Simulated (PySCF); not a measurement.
**C$_{4}$H$_{6}$ClFOSi (SMILES C/C([SiH3])=C(\Cl)C(=O)F): density, localisation and related maps**

```xyz
14

C    -1.7706    0.6039   -0.0676
C    -0.3529    0.1763   -0.0175
Si    0.0321   -1.6937    0.0550
C     0.6651    1.0511   -0.0210
Cl    0.4840    2.7848   -0.0825
C     2.0167    0.5480    0.0292
O     2.3364   -0.6045    0.0744
F     2.9785    1.4915    0.0227
H    -1.8735    1.6856   -0.1069
H    -2.2499    0.1619   -0.9403
H    -2.2938    0.2212    0.8078
H    -1.3210   -2.2792    0.0428
H     0.7040   -2.1160   -1.1651
H     0.6440   -2.0312    1.3318
```

Geometry: GFN2-xTB.

Theory: CAM-B3LYP/def2-SVPD, SCF density, gas phase (PySCF).

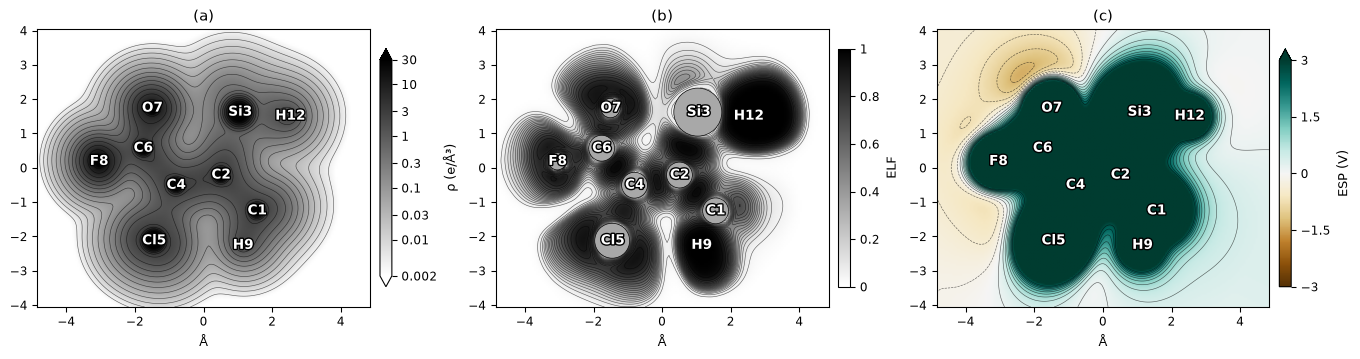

Figure 1. (a) electron density; (b) ELF; (c) electrostatic potential on the plane of atoms Si3, C2 and C4. Grey discs cover the atomic cores in the ELF map.

What does the map show?

- The plane passes through C, Si, Cl, O, F and H nuclei.
- C–O (1.20 Å): ρ is about 3.5 e/Å³ halfway; the ELF peaks at about 0.85 between the atoms (a multiple bond).
- C–C (1.34 Å): the density is about 2.3 e/Å³ at the midpoint; the ELF peaks at about 0.95 between the atoms; a short, multiple covalent bond.
- C–F (1.35 Å): the density is about 2.3 e/Å³ at the midpoint, with its minimum of 1.8 e/Å³ about 0.5 Å from C; the ELF peaks at about 0.85 between the atoms, as expected for a polar covalent bond.
- C–Cl (1.74 Å): ρ at the midpoint is about 1.4 e/Å³; the ELF peaks at about 0.90 between the atoms (localised, covalent bonding).
- C–Si (1.91 Å): ρ is about 0.91 e/Å³ halfway; the ELF peaks at about 1 between the atoms; a shared electron pair.
- The ELF also peaks beside Cl5, F8 and O7, away from the bonds: lone-pair regions.
- In this plane, outside the dense part of the molecule, the potential is most negative (−1.4 V) near O7.

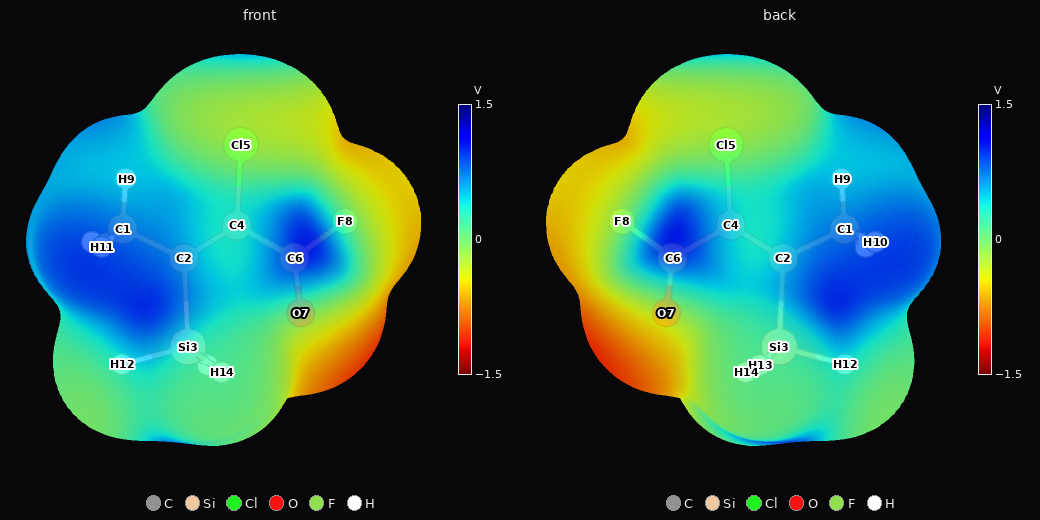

Figure 2. The electrostatic potential painted on the density surface at 0.001 e/bohr³, seen from the front and from behind; red is negative and blue positive.

Describe the electrostatic potential map.

The most negative region (about −1.1 V) lies over O7, the most positive (about +1.0 V) over Si3 and C6. Cl5 shows a σ-hole: about +0.5 V at the tip opposite its bond, against about −0.2 V on its flanks. O7 is a likely acceptor of a hydrogen bond.

What dipole moment does the calculation give?

Its dipole moment is 2.81 D.

Timing: the TDDFT CAM-B3LYP/def2-SVPD run behind this (14 atoms in its input) took 48 s of wall time on one thread of Arm Neoverse V2, with a peak memory of 1 GiB. The host was shared, so the time is rough.
